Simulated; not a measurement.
**C$_{3}$H$_{8}$Cl$_{3}$NZr: density, localisation and related maps**

```xyz
16

C     0.9796    1.0896    0.3620
C     0.5246   -0.3194    0.6971
C     1.4584   -1.3624    0.1038
N    -0.8417   -0.5255    0.2286
Zr   -2.1224    0.5888   -0.8025
Cl   -2.5932    2.5464    0.4086
Cl   -1.1516    1.1587   -2.8650
Cl   -4.0157   -0.7558   -1.0700
H     0.3241    1.8390    0.8131
H     1.0014    1.2435   -0.7217
H     1.9890    1.2639    0.7381
H     0.5297   -0.4278    1.7906
H     2.4727   -1.2357    0.4901
H     1.1288   -2.3746    0.3513
H     1.4872   -1.2692   -0.9848
H    -1.1710   -1.4594    0.4606
```

Geometry: PBE0-D4/def2-TZVP; core potentials replace the inner electrons of Zr.

Theory: RKS PBE0-D4/def2-TZVPP.

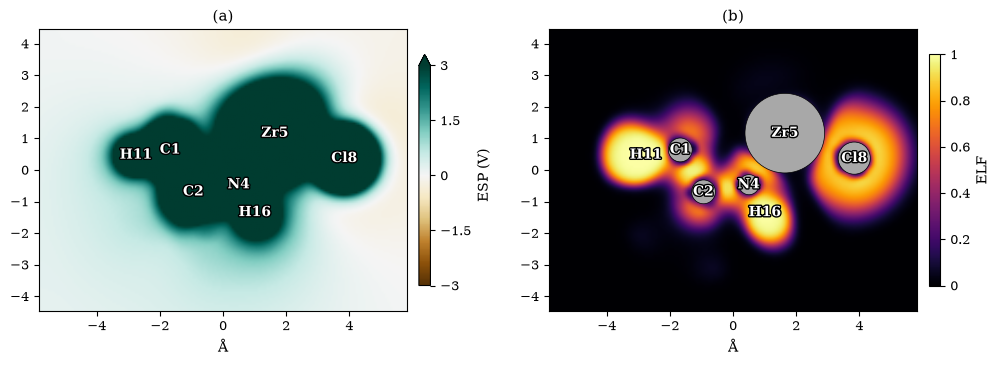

Figure 1. (a) molecular electrostatic potential; (b) ELF on the plane of atoms N4, Zr5 and H16. Grey discs cover the atomic cores in the ELF map.

**What does the map show?**

- The section cuts through C, N, Zr, Cl and H sites.
- C–N (1.46 Å): the ELF peaks at about 0.90 between the atoms: a shared electron pair.
- C–C (1.52 Å): the ELF peaks at about 0.95 between the atoms; a shared electron pair.
- Zr–N (1.99 Å): the ELF peaks at about 0.85 in the valence shell of N, 0.6 Å from its nucleus, and drops to about 0.30 between the two atoms.
- Zr–Cl (2.34 Å): the ELF peaks at about 0.85 in the valence shell of Cl, 0.8 Å from its nucleus, and is about 0.35 at the midpoint.
- N–H (1.02 Å): the ELF climbs to about 1 towards the hydrogen, as it does in any bond to H (a covalent bond by its length).
- In this plane, outside the dense part of the molecule, the potential is most negative (−0.3 V) near Cl6, which lies off the plane.

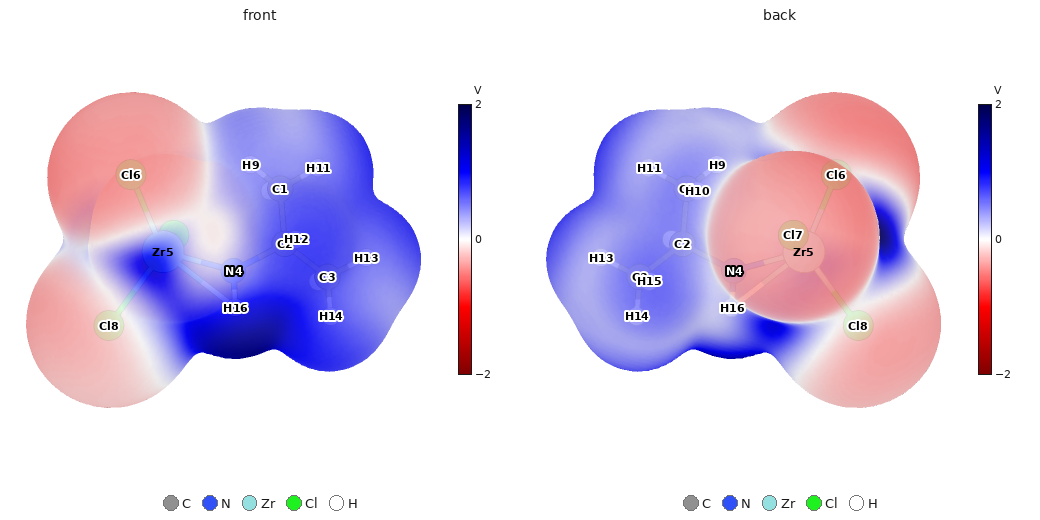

Figure 2. The electrostatic potential painted on the density surface at 0.001 e/bohr³, seen from the front and from behind; red is negative and blue positive.

**Which sites attract a positive test charge, and which a negative one?**

A positive charge is drawn to the negative regions and a negative charge to the positive ones. The most negative region (about −0.5 V) lies over Cl6 and Cl7, the most positive (about +1.7 V) over Zr5 and H16.

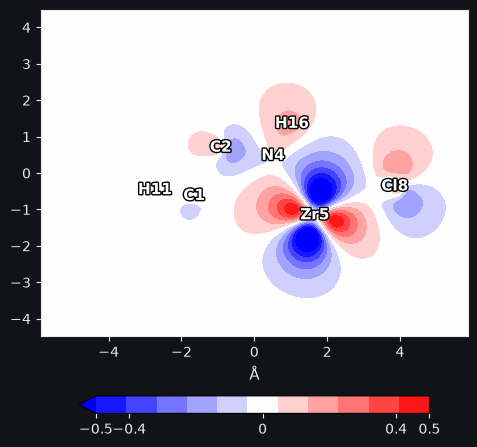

Figure 3. The LUMO on the plane of atoms C2, N4 and Zr5 (values in Å⁻³ᐟ²; the overall sign is arbitrary).

**What is the character of this orbital?**

By Hirshfeld shares it lies mainly on Zr5 (about 65 %), Cl8 (about 10 %), Cl6 (about 5 %) and Cl7 (about 5 %). Its energy is −2.03 eV.

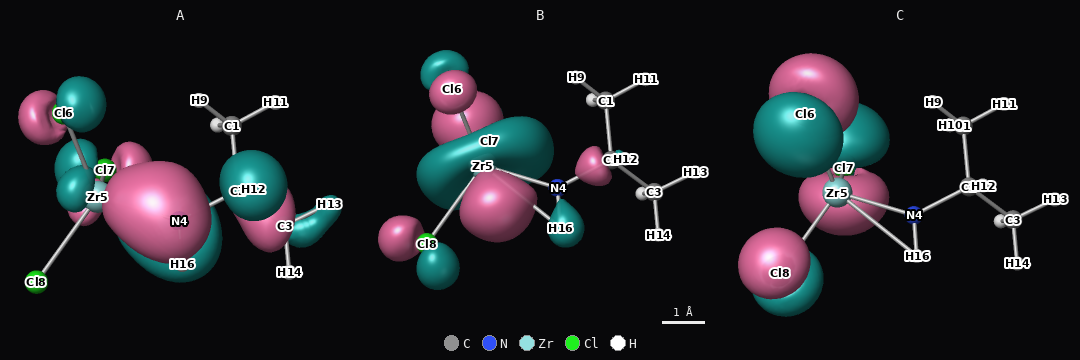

Figure 4. Three frontier orbitals at ±0.1 Å⁻³ᐟ² (teal and pink are the two phases), in no order.

**Which picture is the HOMO−1, the HOMO and the LUMO?**

C is the HOMO−1 (−9.13 eV). Its weight (Hirshfeld) is mainly on Cl6 (about 40 %), Cl7 (about 40 %) and Cl8 (about 15 %); largely a combination of lone pairs on Cl6, Cl7 and Cl8. A is the HOMO (−7.69 eV). Its weight (Hirshfeld) is mainly on N4 (about 50 %), Zr5 (about 15 %), C2 (about 10 %) and Cl6 (about 5 %). B is the LUMO (−2.03 eV). By Hirshfeld shares it lies mainly on Zr5 (about 65 %), Cl8 (about 10 %), Cl6 (about 5 %) and Cl7 (about 5 %).

**What is the HOMO–LUMO gap?**

5.66 eV between the orbital energies.

Time and hardware: the PBE0-D4/def2-TZVPP single point behind this (16 atoms in its input) took 2.8 s on one NVIDIA H100 GPU, with 4 threads of AMD EPYC 7R13. Launch command: `dft run in.yaml --threads 4 --pin off --events-out ev --progress --plain --max-ram 66560MiB --backend cuda --devices 0, --max-vram 37GiB`. The host and GPU were shared, so the time is rough. The program was a development build.
